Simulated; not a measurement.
# Energy and gradient calculation, with input and output: C4H11Al

- system: C4H11Al, SMILES [H][Al]([CH2]C)[CH2]C
- method: CASCI/6-31G(d), RHF

The geometry comes from this level: GFN2-xTB.

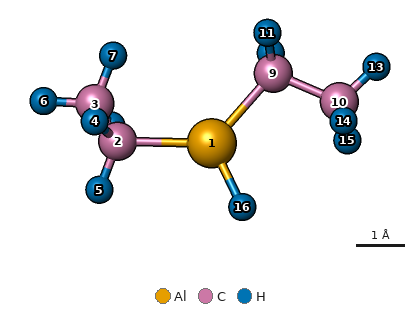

Figure 1. The input geometry (ball-and-stick view, seen at a tilt; atoms are numbered from 1 in the order of the input). Sticks mark near contacts.

**Input**
```yaml
crystal:
  periodic: [false, false, false]
  atoms:
    - symbol: Al
      position_ang: [-0.134440, -0.598240, -0.557360]
    - symbol: C
      position_ang: [1.692650, -1.183940, 0.024960]
    - symbol: C
      position_ang: [2.077720, -0.665140, 1.424340]
    - symbol: H
      position_ang: [2.477270, -0.866520, -0.680020]
    - symbol: H
      position_ang: [1.745690, -2.284830, 0.025160]
    - symbol: H
      position_ang: [3.095470, -0.951840, 1.691930]
    - symbol: H
      position_ang: [2.012070, 0.422630, 1.463170]
    - symbol: H
      position_ang: [1.402160, -1.064690, 2.180760]
    - symbol: C
      position_ang: [-1.005550, 1.189520, -0.297070]
    - symbol: C
      position_ang: [-2.427220, 1.065200, -0.875570]
    - symbol: H
      position_ang: [-0.485800, 2.015510, -0.804190]
    - symbol: H
      position_ang: [-1.073840, 1.505710, 0.754180]
    - symbol: H
      position_ang: [-2.983150, 1.999760, -0.795000]
    - symbol: H
      position_ang: [-2.385960, 0.779420, -1.928110]
    - symbol: H
      position_ang: [-2.984000, 0.287940, -0.350340]
    - symbol: H
      position_ang: [-1.023060, -1.650470, -1.276850]
basis:
  gaussian: {orbitals: "6-31G(d)"}
hamiltonian: {pseudopotentials: {relativity: none}}
correlation:
  active_space: {window: {electrons: 4, orbitals: 3}, fixed_orbitals: true, states: [{multiplicity: 1, weights: [1, 1, 1]}, {multiplicity: 3, weights: [1]}]}
output: {forces: true}
```

Run on 1 thread of Intel Xeon @ 2.70GHz, 189 GiB of memory available, shared host.

Command:
```bash
dft run in.yaml --threads 1 --pin off --max-ram 3480MiB --events-out events.jsonl --progress --plain --runs-dir runs
```

**Log**
```
Error: pseudopotentials/gaussian/6-31g(d).bse can't be read: No such file or directory (os error 2)
```

**Outcome**

- outcome: refused by the program

**Diagnosis**

Some settings of this run were drawn to be unusual or wrong (basis set to 6-31G(d) (from MIDI)). The program refused the input: “pseudopotentials/gaussian/6-31g(d).bse can't be read: No such file or directory (os error 2)”

The run behind this (16 atoms in its input) lasted 0.04 s of wall time on one thread of Intel Xeon at 2.7 GHz. The machine was shared, so the time is rough. The program was a development build.
